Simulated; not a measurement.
The plutonium ion Pu⁸⁹⁺ in the configuration [He] 2s2 2p1. Computed with the in-house radial solver: scalar-relativistic Kohn-Sham, PBE, spin-unpolarised, spherical densities, point nucleus.

```
Z 94
configuration [He] 2s2 2p1 3s0 3p0
relativity scalar-relativistic
functional pbe,pbe
spin unpolarised
nucleus point
c 137.035999084
```

Wanted: the radial probability densities P² of 2p and 2s.

2p: outer maximum at 0.0390 bohr, ⟨r⟩ = 0.0498 bohr, 0 nodes, eigenvalue −29.74 keV; 2s: outer maximum at 0.0458 bohr, ⟨r⟩ = 0.0537 bohr, 1 node, eigenvalue −33.68 keV.

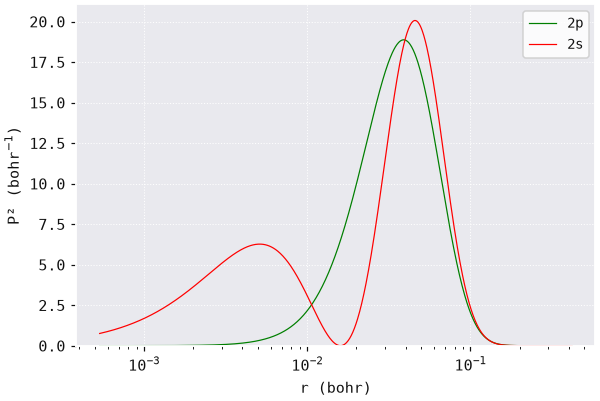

The run behind this took 0.06 s of wall time on one thread (processor not recorded).
